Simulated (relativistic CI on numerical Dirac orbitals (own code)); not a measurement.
# Relativistic CI calculation for Nb³⁺

System: Nb³⁺.
Method: Dirac-Coulomb-Breit CI, KLI orbitals optimised for each configuration, model QED (radiative potential, 1s self-energy scaled to tabulated hydrogen-like ionisation energies), valence Slater integrals scaled by 0.8, Kramers-Heisenberg scattering through one core-hole configuration in a parametric crystal field (relativistic CI on numerical Dirac orbitals, in-house).

## Key numbers

- outcome: converged
- hardware: 1 CPU thread, shared host

## Remarks

Limits: free-ion energies: absolute edge positions are off by a few eV from solids; atomic spin-orbit and Slater integrals without covalency.

## The input
```
atom Nb  Z=41  charge=3  electrons=38
nucleus A=93  rms_radius_fm=4.3240
hamiltonian dirac-coulomb  breit=on  qed=on  c_scale=1
orbitals kli  potential=per-configuration
slater_scale 0.8
correlation none
mixing on
configurations
  [Kr] 4d2
  [Ne] 3s2 3p5 3d10 4s2 4p6 4d3
end
rixs M2,3 T=10 core_hole_width=1.2
crystal_field D3d 10Dq=37950 Dsigma=-170 Dtau=-380
```

The run was one of a batch that the task file lists, launched with:
```bash
python <driver script> task.json out
```

The program writes its results to a structured record and prints no log; tables and figures of this report are taken from that record.

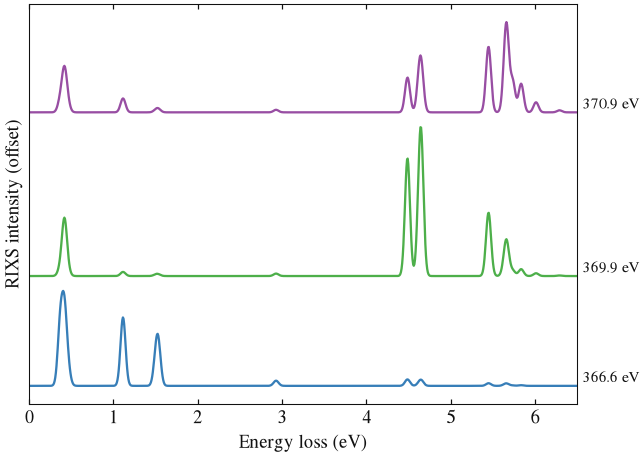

Resonant inelastic X-ray scattering at the M₂,₃ edge of Nb³⁺, [Kr] 4d², in a field of D3d symmetry with 10Dq = 37,950, Dσ = −170, Dτ = −380 cm⁻¹, for three incident energies; the elastic line is left out and the lowest final levels are broadened by a Gaussian of 0.07 eV. Computed by the Kramers–Heisenberg formula on Dirac–Coulomb–Breit multiplets, Slater integrals scaled by 0.8, 10 K, core-hole width 1.2 eV, all polarisations summed. At 366.6 eV the curve peaks at 0.41, 1.1 and 1.5 eV; among the strongest single levels are 0.420 eV (E, S = 1.0, 57 %), 1.11 eV (E, S = 0.0, 55 %) and 0.370 eV (E, S = 1.0, 49 %). At 369.9 eV the curve peaks at 0.42, 4.5, 4.6, 5.5 and 5.7 eV; among the strongest single levels are 4.65 eV (E, S = 1.0, 100 %), 4.49 eV (A₂, S = 1.0, 85 %) and 0.420 eV (E, S = 1.0, 44 %). At 370.9 eV the curve peaks at 0.42, 1.1, 4.5, 4.6, 5.5, 5.7, 5.8 and 6.0 eV; among the strongest single levels are 5.45 eV (A₁, S = 1.0, 44 %), 5.66 eV (E, S = 1.0, 37 %) and 5.67 eV (E, S = 1.0, 34 %). Percentages refer to the strongest inelastic level of all.
